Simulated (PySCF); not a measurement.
# NMR shielding calculation, with input and output: C$_{5}$H$_{9}$Br

- system: C$_{5}$H$_{9}$Br (5-bromo-1-pentene), SMILES C=CCCCBr
- method: GIAO B97-D/pcSseg-1 NMR shielding, non-relativistic, gas phase (PySCF 2.14.0)

The geometry comes from this level: GFN2-xTB. Figures and captions count atoms from 1; the log counts them from 0 in places.

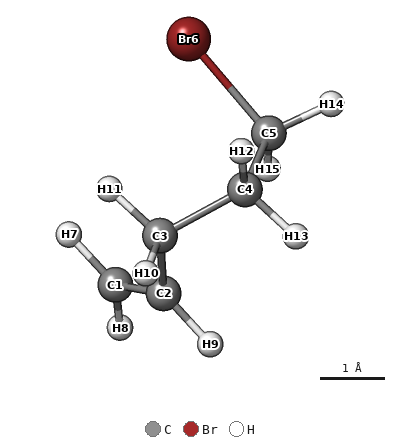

*The input geometry (ball-and-stick view, seen at a tilt; atoms are numbered from 1 in the order of the input).*

**The input**
```
{"job": {"kind": "nmr", "xc": "B97-D", "basis": "pcSseg-1", "pop": false}, "charge": 0, "multiplicity": 1}
C     -2.082413     0.635980     0.383276
C     -1.346044    -0.204757    -0.318257
C     -0.210270    -1.001949     0.243082
C      1.118461    -0.638491    -0.427660
C      1.491048     0.817304    -0.218533
Br     1.841800     1.208803     1.663277
H     -1.910310     0.795872     1.435489
H     -2.890227     1.195215    -0.057936
H     -1.532796    -0.347561    -1.375996
H     -0.401342    -2.066158     0.079792
H     -0.134358    -0.833302     1.319091
H      1.911711    -1.281307    -0.039074
H      1.043141    -0.808235    -1.505855
H      2.403802     1.079453    -0.752038
H      0.680143     1.481093    -0.516306
```

The first line tells a small driver script what to run in PySCF; the rest is the geometry in Å.

Hardware: 1 CPU thread, shared host.

Launch command:
```bash
OMP_NUM_THREADS=1 python <driver script> task.json out
```

**What the program printed**
```
coarse grid: 55480 points
cycle   1  E = -2770.8925243505  dE = -8.561e-01  |g| = 7.674e-01  |ddm| = 3.449e+00
cycle   2  E = -2770.8376889570  dE =  5.484e-02  |g| = 7.045e-01  |ddm| = 1.080e+00
cycle   3  E = -2770.9483165200  dE = -1.106e-01  |g| = 2.374e-01  |ddm| = 8.632e-01
cycle   4  E = -2770.9612945929  dE = -1.298e-02  |g| = 9.118e-02  |ddm| = 3.067e-01
cycle   5  E = -2770.9635955966  dE = -2.301e-03  |g| = 2.317e-02  |ddm| = 1.054e-01
cycle   6  E = -2770.9636920233  dE = -9.643e-05  |g| = 1.085e-02  |ddm| = 2.412e-02
cycle   7  E = -2770.9637229075  dE = -3.088e-05  |g| = 1.884e-03  |ddm| = 9.710e-03
cycle   8  E = -2770.9637237356  dE = -8.281e-07  |g| = 6.073e-04  |ddm| = 2.176e-03
final grid: 117464 points
cycle   9  E = -2770.9636962528  dE =  8.378e-08  |g| = 9.887e-04  |ddm| = 2.486e-03
cycle  10  E = -2770.9636957108  dE =  5.420e-07  |g| = 1.734e-03  |ddm| = 2.290e-03
cycle  11  E = -2770.9636964852  dE = -7.744e-07  |g| = 2.647e-04  |ddm| = 1.554e-03
cycle  12  E = -2770.9636965018  dE = -1.664e-08  |g| = 5.529e-05  |ddm| = 2.401e-04
cycle  13  E = -2770.9636965026  dE = -7.549e-10  |g| = 1.112e-05  |ddm| = 5.289e-05
```

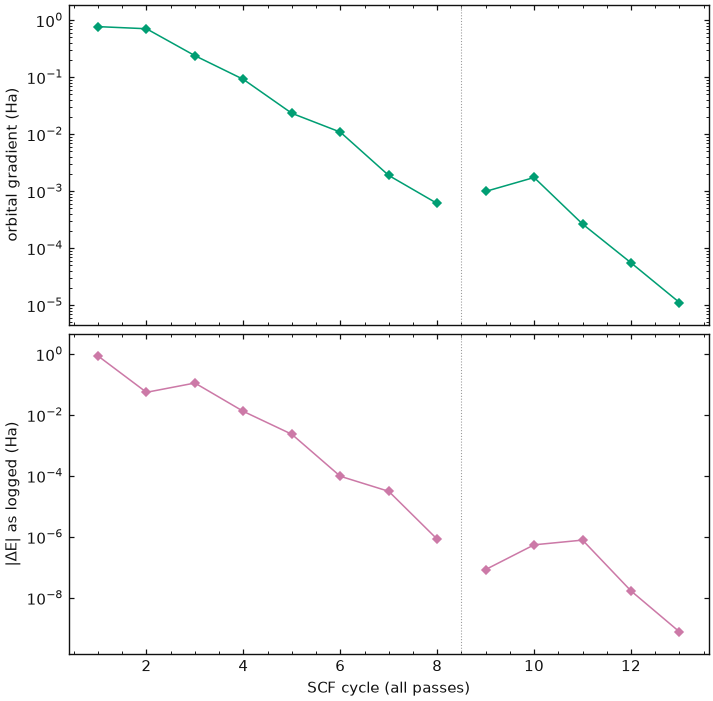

*Convergence of the self-consistent field: orbital gradient and size of the energy change against the SCF cycle. The dotted line marks the change from a coarse to the final integration grid.*

The first 8 cycles use a coarse grid, the final grid takes over at cycle 9, and the field converges after 13 cycles in all.

```
converged SCF energy = -2770.9636965026

GIAO shielding tensors (ppm)
atom      isotropic    diamagn.    paramagn.     s11        s22        s33       span
  0 C       62.614     253.139    -190.526    -43.955     79.353    152.443    196.398
  1 C       42.518     256.592    -214.074    -66.098     45.856    147.797    213.896
  2 C      145.389     247.625    -102.236    131.057    141.917    163.191     32.134
  3 C      145.482     248.185    -102.703    137.827    140.202    158.418     20.591
  4 C      133.864     246.666    -112.802     95.936    135.792    169.864     73.927
  5 Br    2290.028    3125.547    -835.519   1745.682   2126.395   2998.007   1252.325
  6 H       26.290      31.709      -5.419     22.504     25.952     30.413      7.909
  7 H       26.520      29.383      -2.863     23.454     25.832     30.275      6.821
  8 H       26.113      32.276      -6.163     23.521     26.204     28.613      5.092
  9 H       29.452      29.904      -0.452     24.977     27.812     35.566     10.588
 10 H       29.003      31.863      -2.860     25.258     30.621     31.130      5.872
 11 H       29.979      30.215      -0.236     25.623     29.003     35.311      9.688
 12 H       30.078      31.149      -1.071     25.411     27.952     36.870     11.458
 13 H       28.130      28.597      -0.467     20.708     27.552     36.130     15.422
 14 H       27.984      30.797      -2.813     23.366     26.384     34.203     10.836
```

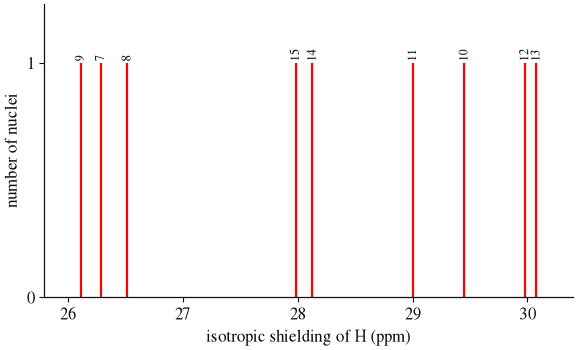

*Isotropic shieldings of the hydrogen nuclei in this fixed geometry, labelled by atom number; shielding grows to the right, so chemical shift grows to the left.*

The least shielded is H9 (26.1 ppm), the most shielded H13 (30.1 ppm).

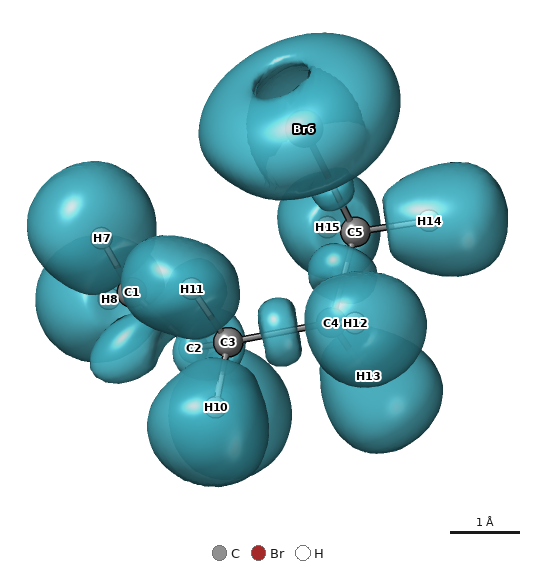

*Isosurface of the ELF at 0.75 (cyan), seen at a tilt. Only the valence region is drawn (cores and ρ < 0.01 e/Å³ removed).*

Values along the shortest contacts: C–C (1.32 Å): the ELF peaks at about 0.90 between the atoms (a multiple bond by its length, whose ELF region spreads away from the axis).

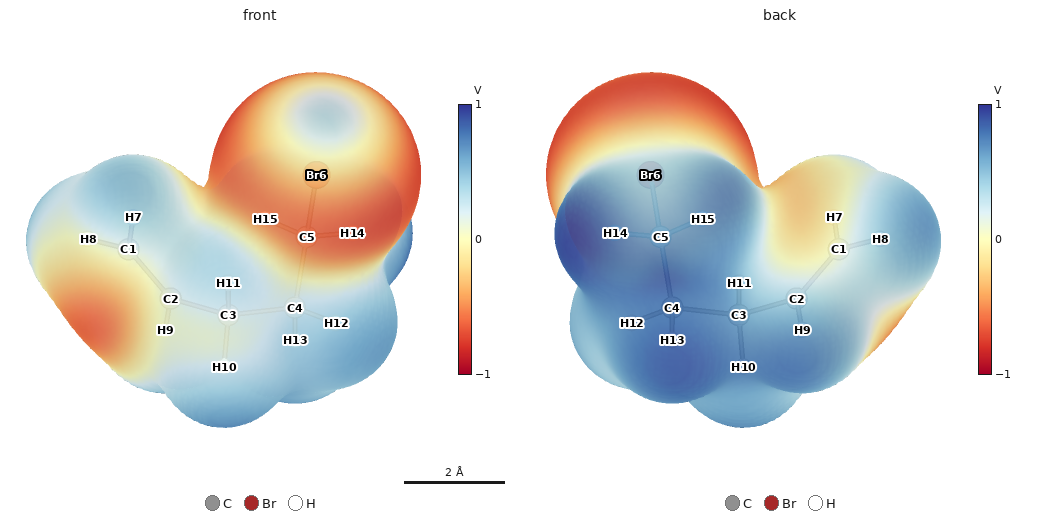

*The molecular electrostatic potential painted on the density surface at 0.002 e/bohr³, seen face on and from behind; the colour scale runs from red (negative) to blue (positive).*

Its dipole moment is 1.99 D.

**Summary**

```csv
quantity,value
outcome,converged
total energy,−2770.963697 hartree
HOMO,−6.35 eV
LUMO,−0.81 eV
dipole moment,1.99 D
"isotropic shielding, C",42.5 to 145.5 ppm
"isotropic shielding, Br",2290.0 ppm
"isotropic shielding, H",26.1 to 30.1 ppm
wall time,36 s
peak memory,0.76 GiB
```

Spin–orbit coupling is left out, which matters for the heavy atoms.

Hardware: one thread of Arm Neoverse V1. The machine was shared with other jobs.
